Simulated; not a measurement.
## Single-point calculation of Sb2As

The run: single-point calculation of Sb2As (R3m, 3 atoms in the cell). Method and program: DFT PBE, scalar-relativistic, plane waves, PAW, no spin polarisation.

The structure was made by swapping elements on the sites of another compound; it need not be a known phase. It belongs to a series of runs on one base structure; here: 3R molybdenite type (R3m, No. 160). Figures and captions count atoms from 1; the log counts them from 0 in places.

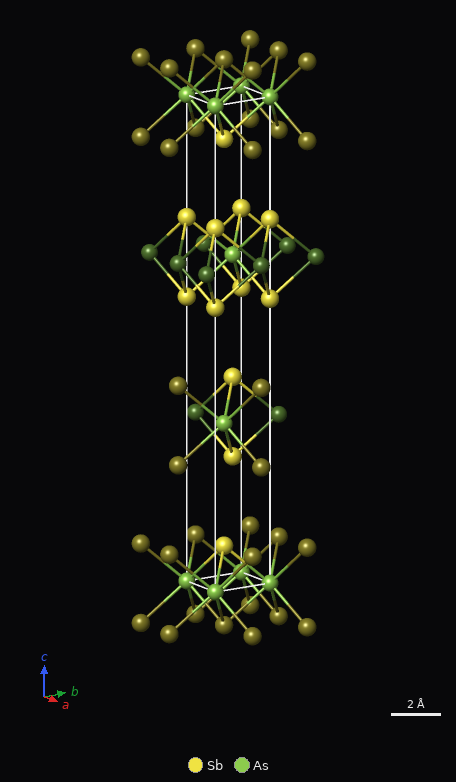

Figure 1. The input geometry (ball-and-stick view of the cell 3 times as large as that of the calculation, set on its symmetry axes, seen slightly off an axis; neighbours outside the cell are drawn fainter). Near neighbours in the crystal (not all of them lie inside the picture): Sb has 3 As at 2.61 Å; As has 6 Sb at 2.61 Å.

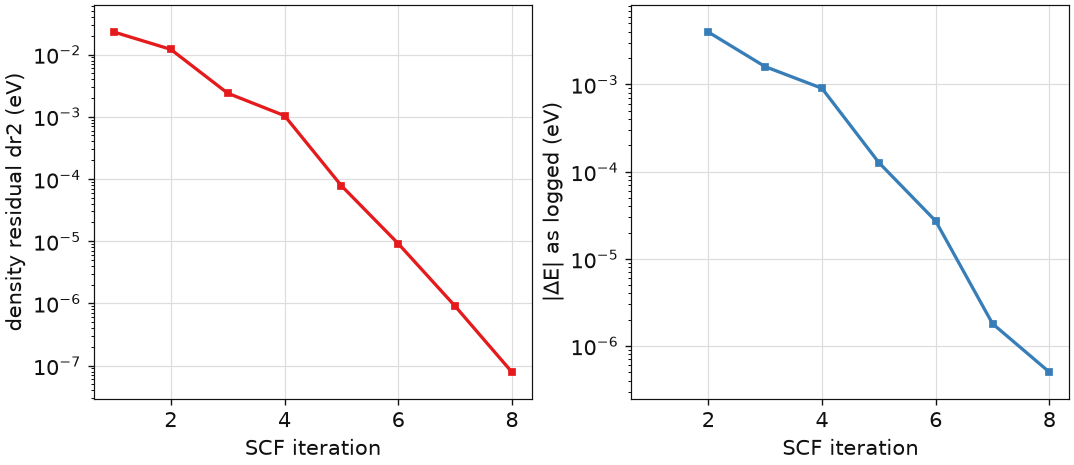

Figure 2. Convergence of the self-consistent field: density residual dr2 and size of the energy change against the SCF iteration. The residual falls at every step.

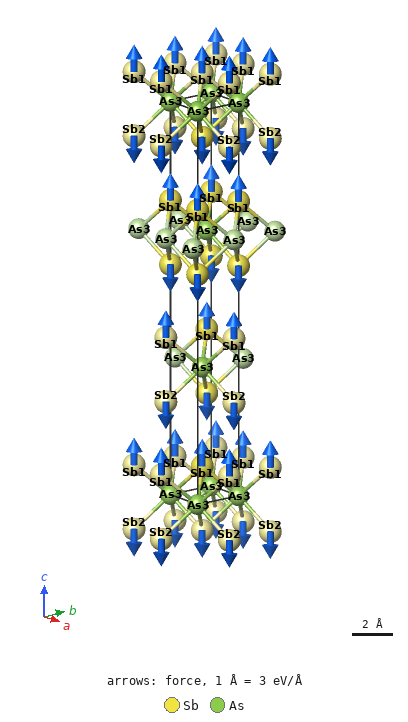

Figure 3. Forces on the atoms as blue arrows (ball-and-stick view of the cell 3 times as large as that of the calculation, set on its symmetry axes, seen slightly off an axis; neighbours outside the cell are drawn fainter; atoms are numbered from 1 in the order of the input); the smallest are left out. The largest act on Sb2 (4.24 eV/Å); Sb1 (4.22 eV/Å). The geometry is not a stationary point of this energy.

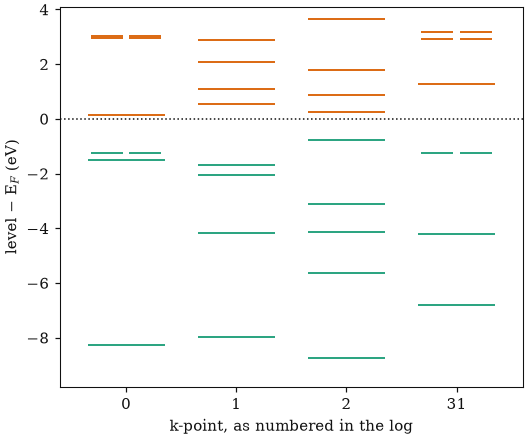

Figure 4. Kohn–Sham levels near the Fermi level (dotted) at the few k-points that the log prints; levels within 0.02 eV of each other stand side by side. The system is metallic on the full mesh.

The input and output of the run follow.

## Input
```yaml
crystal:
  lattice:
    - [1.7466064249, 1.0084036895, 6.7625957045]
    - [-1.7466064249, 1.0084036895, 6.7625957045]
    - [0.0, -2.0168073791, 6.7625957045]
  atoms:
    - { symbol: Sb, position: [0.7484, 0.7484, 0.7484] }
    - { symbol: Sb, position: [0.5849, 0.5849, 0.5849] }
    - { symbol: As, position: [0.0, 0.0, 0.0] }
basis:
  ecutwfc: 420
kpoints:
  mp_grid: { grid: [6, 6, 6] }
hamiltonian:
  xc: pbe
scf:
  occupations: { method: gaussian, width: 0.1 }
  lower_state_search: "off"
output:
  forces: true
  stress: true
  eigenvalues: true
```

Launched with:
```bash
dft run input.yaml --threads 1 --pin off --max-ram 2560MiB --backend cpu --events-out ev --progress --plain --runs-dir out
```

## What the program printed
```
basis.fft_grid_basis auto: the FFT boxes are laid along the combinations [[1, 0, -1], [0, 1, -1], [0, 0, 1]] of the cell's own vectors, 3.493, 3.493 and 7.057 Å long. The dense box has 24×24×48 points. Along the cell's own vectors, as sized, it would have 48×48×48, 4.00 times as many. Of the 6 symmetry operations that the crystal satisfies within crystal.symmetry.tolerance (time reversal apart; of a slab, those that keep its plane) the dense box along the cell's own vectors carries 6, and the one as laid loses 4 of those. basis.fft_grid_basis: typed keeps the cell's own vectors: state it where this run's energies or levels are differenced outside the engine with another run's, or held beside a run that keeps those vectors.
Engine: dft, x86_64-unknown-linux-gnu
Pseudopotentials: kind: paw
Pseudopotential: Sb, paw, valence charge 15, recommended cutoff 420 eV (normal), Sb.paw
Pseudopotential: As, paw, valence charge 15, recommended cutoff 420 eV (normal), As.paw
Functional definition: PBE
  parameter kappa = 0.804
  parameter beta = 0.06672455060314922
  exchange = pbe_x(kappa = kappa, mu = beta*pi^2/3)
  correlation = pbe_c(beta = beta)
Crystal: 3 atoms, lattice volume = 71.465 Å³
Basis set: ecut = 420 eV, 1397 PW (Γ), FFT grids on a1−a3, a2−a3, a3, exchange–correlation on 48×48×96 points (8 copies of the dense FFT grid, shifted against one another)
Bands: 27, of which v1, the nominal top of the filled ones, is band 23 counted from 1 (22 counted from 0)
Symmetry: 6 space group operations
Space group: R3m (ITA 160), of the structure as read, at distance tolerance 4.1e-5 Å
k-points: 32 of 216 (time reversal used)
Non-local potential: Sb, projectors of the file, l = 0: 2, l = 1: 2, l = 2: 2, l = 3: 2
Non-local potential: As, projectors of the file, l = 0: 2, l = 1: 2, l = 2: 3, l = 3: 1
PAW form: soft (Blöchl's): semilocal exchange-correlation on the pseudo side does not see the compensation charge
PAW one-centre angular grid: Sb, 590 points (default); XC on 64 Gauss nodes
PAW one-centre angular grid: As, 590 points (default); XC on 64 Gauss nodes
Initial density: superposition of atomic densities (neutral atoms: chi_scale 0, normalization atom), corrected by the library's trained network
Initial wavefunctions: pseudopotential atomic-orbital guess
Functional: x = pbe(κ = 0.804, μ = 0.2195149727645171), c = pbe(β = 0.06672455060314922)
SCF iter   1: F=—  HF=-17822.898798 eV  |F-HF|=—  |Δ(HF+E_count)|=         —  Δρ=4.18e-3  dr2=2.30e-2  ethr=1.77e-3  ⟨swp⟩=6.2  Hψ=3751  notcnv=0
preconditioner: auto → Kerker (q_TF=auto, 2.526 Å⁻¹)  [metal: Δε(μ)=0.088 eV  Ē_g=9.021 eV  σ=0.100 eV  W_gap=0.43  n_scr=22 (ndim 8)  ℏωp=17.0 eV  f_vac=0.008  D(μ)=1.93/eV (n_scr^D=16)]
SCF iter   2: F=—  HF=-17822.894807 eV  |F-HF|=—  |Δ(HF+E_count)|=   3.99e-3  Δρ=2.64e-3  dr2=1.21e-2  ethr=5.10e-5  ⟨swp⟩=1.0  Hψ=1121  notcnv=0
SCF iter   3: F=—  HF=-17822.893209 eV  |F-HF|=—  |Δ(HF+E_count)|=   1.60e-3  Δρ=9.29e-4  dr2=2.39e-3  ethr=2.70e-5  ⟨swp⟩=2.0  Hψ=1551  notcnv=0
SCF iter   4: F=—  HF=-17822.892307 eV  |F-HF|=—  |Δ(HF+E_count)|=   9.02e-4  Δρ=6.05e-4  dr2=1.04e-3  ethr=5.32e-6  ⟨swp⟩=2.0  Hψ=1563  notcnv=0
SCF iter   5: F=—  HF=-17822.892181 eV  |F-HF|=—  |Δ(HF+E_count)|=   1.27e-4  Δρ=3.06e-4  dr2=7.79e-5  ethr=2.32e-6  ⟨swp⟩=3.0  Hψ=1599  notcnv=0
SCF iter   6: F=—  HF=-17822.892153 eV  |F-HF|=—  |Δ(HF+E_count)|=   2.71e-5  Δρ=1.29e-4  dr2=9.13e-6  ethr=1.73e-7  ⟨swp⟩=2.0  Hψ=1395  notcnv=0
SCF iter   7: F=—  HF=-17822.892152 eV  |F-HF|=—  |Δ(HF+E_count)|=   1.80e-6  Δρ=2.94e-5  dr2=9.02e-7  ethr=2.03e-8  ⟨swp⟩=2.0  Hψ=1565  notcnv=0
SCF iter   8: F=-17822.892152 eV  HF=-17822.892152 eV  |F-HF|=3.33e-8  |Δ(HF+E_count)|=   5.01e-7  Δρ=9.20e-6  dr2=7.84e-8  ethr=2.22e-10  ⟨swp⟩=5.4  Hψ=3736  notcnv=0
SCF 1 converged in 8 iterations: F = -17822.892152 eV  dr2 = 7.84e-8
  greatest PAW one-centre occupation: 0.999 electrons in one spin orbital (limit 2), on the As atom at site 2 (counted from 0), in its partial waves of l = 2
SCF converged after 8 iterations
Free energy (F): -17822.892152 eV
Harris-Foulkes:  -17822.892152 eV  (|F-HF|=3.33e-8)
Internal energy: -17822.882108 eV  (E = F + TS)
E sigma→0 (E₀):  -17822.887130 eV
Entropy (-TS):   -0.010044 eV (-3.348 meV/atom)
Fermi energy:    12.309493 eV
--- Per-component energies (eV) ---
  E_band       = -495.112105
  E_kinetic    = 527.046513
  E_local      = -5412.255506  (includes V_loc(G=0)·N_el)
  E_nonlocal   = 54.505982
  E_hartree    = 2684.261202
  E_xc         = -360.884725
  E_vxc        = -278.086834  (∫ρ·V_xc dr)
  E_paw        = -10985.013227  (= ΣΔE_a)
  E_vpaw       = -754.842891  (= ΣTr[D̂ρ^β])
  E_aug_tail   = 0.000005  (compensation charges beyond the density's cutoff)
  E_ewald      = -4330.542353
  E_smearing   = -0.010044  (= −TS)
  E_closure    = 0.000000  (closes the sum)
  Σ components = -17822.892152   (vs F -17822.892152, Δ=0.00e0)
--- Forces (eV/Å), atoms counted from 1 ---
  atom   1  Sb     0.00000000    -0.00000000     4.22071953
  atom   2  Sb    -0.00000000     0.00000000    -4.24232644
  atom   3  As     0.00000000    -0.00000000     0.02161754
  max |Σ_I F_I| component: 1.06e-5 eV/Å
--- Stress (GPa, compression-positive) ---
       17.398197       0.000000       0.000000
        0.000000      17.398197      -0.000000
        0.000000      -0.000000      28.206785
  P = ⅓ Tr σ = 21.0011 GPa (210.011 kbar)
--- Band table (eV; the first three rows and the last of 32) ---
  k-point 0: bands = ["-24.0903", "-24.0894", "-24.0894", "-24.0554", "-24.0554", "-17.2528", "-17.2308", "-17.2308", "-17.2111", "-17.2111", "-17.2051", "-17.2051", "-17.1942", "-17.1814", "-17.1814", "-3.6713", "0.5758", "4.0476", "10.8136", "11.0618", "11.0618", "12.4567", "15.2596", "15.2596", "15.3537", "15.3537", "16.4621"]
  k-point 1: bands = ["-24.0900", "-24.0896", "-24.0892", "-24.0553", "-24.0532", "-17.2474", "-17.2351", "-17.2243", "-17.2161", "-17.2086", "-17.2051", "-17.1971", "-17.1886", "-17.1840", "-17.1800", "-3.2315", "1.0056", "4.3376", "8.1211", "10.2396", "10.6383", "12.8436", "13.3854", "14.3709", "15.1854", "16.4651", "17.1171"]
  k-point 2: bands = ["-24.0911", "-24.0900", "-24.0872", "-24.0550", "-24.0490", "-17.2534", "-17.2363", "-17.2257", "-17.2225", "-17.2096", "-17.1971", "-17.1918", "-17.1840", "-17.1666", "-17.1639", "-1.9741", "2.2410", "3.5578", "6.6662", "8.1812", "9.1804", "11.5166", "12.5674", "13.1878", "14.1084", "15.9413", "17.3994"]
  k-point 31: bands = ["-24.0903", "-24.0894", "-24.0894", "-24.0554", "-24.0554", "-17.2502", "-17.2314", "-17.2314", "-17.2105", "-17.2105", "-17.2062", "-17.2062", "-17.1968", "-17.1803", "-17.1803", "-3.6266", "0.1792", "5.5093", "8.1020", "11.0435", "11.0435", "13.5912", "15.2338", "15.2338", "15.4771", "15.4771", "17.1443"]
```

## Key numbers

```json
{"quantity": "outcome", "value": "converged"}
{"quantity": "space group (tolerance 0.01 Å)", "value": "R3m (160)"}
{"quantity": "electrons treated", "value": "45"}
{"quantity": "free energy", "value": "−17822.8922 eV"}
{"quantity": "Fermi energy", "value": "12.309 eV"}
{"quantity": "gap on the k-point mesh", "value": "none (metallic)"}
{"quantity": "pressure", "value": "21.00 GPa"}
{"quantity": "largest force (length of the vector)", "value": "4.242 eV/Å"}
{"quantity": "hardware", "value": "1 thread of Intel Xeon (Granite Rapids), 192 GiB of memory available, shared host"}
{"quantity": "wall time", "value": "2.8 s"}
{"quantity": "peak memory", "value": "0.38 GiB"}
```

The cell is under a pressure of 21 GPa at this level, so it is not at its equilibrium volume.
